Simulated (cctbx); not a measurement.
# Bonding in the diffraction of YAu

YAu, cubic, space group Pm3̄m (No. 221), with a = 3.601 Å. Static structure factors of the conventional cell, from a density by PBE in GPAW (a 450 eV cutoff and 7 × 7 × 7 k-points), are set against those of free spherical atoms at the same places. The cell and the atoms were relaxed with PBE first.

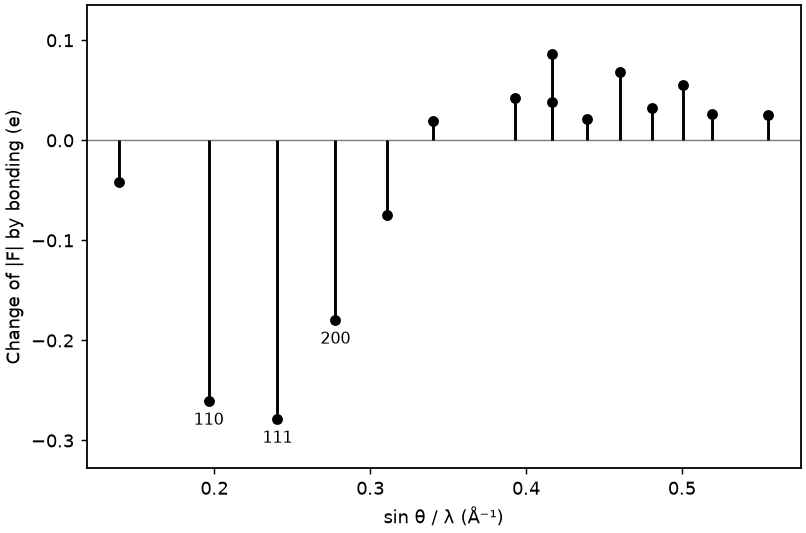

Among the reflections shown the largest change is on 111: |F| goes from 35.04 to 34.77 e, a change of −0.8 %. Past 0.34 Å⁻¹ no reflection shown changes by more than 0.09 e. Bonding rearranges the outer electrons, which are spread out and therefore scatter to small angles alone.

```
reflection  d (Å)  free atoms (e)  crystal (e)  change (e)
       100  3.602           38.76        38.72      −0.042
       110  2.547           98.31        98.05      −0.261
       111  2.079           35.04        34.77      −0.279
       200  1.801           88.39        88.22      −0.180
       210  1.611           32.48        32.40      −0.075
       211  1.470           81.52        81.54       0.019
       220  1.273           76.33        76.37       0.042
       221  1.200           28.97        29.01       0.038
```

The structure is taken as given: this run doesn't tell whether it is the form that the compound takes at room conditions.

Values given without a source come from calculations.

Wall times in the study that this comes from, which may hold more runs than are used here (YAu), all on 1 thread of Intel Xeon at 2.80GHz (Skylake/Cascade Lake), shared host:

| program | run | level | atoms | k-mesh | cutoff | wall time |
| --- | --- | --- | --- | --- | --- | --- |
| GPAW | SCF and density | PBE | 2 | 7×7×7 | 450 eV | 16 s |
| cctbx | structure factors | – | – | – | – | 0.49 s |

Each time is that of one step. Some steps read the files of earlier runs, which need not all be listed here.
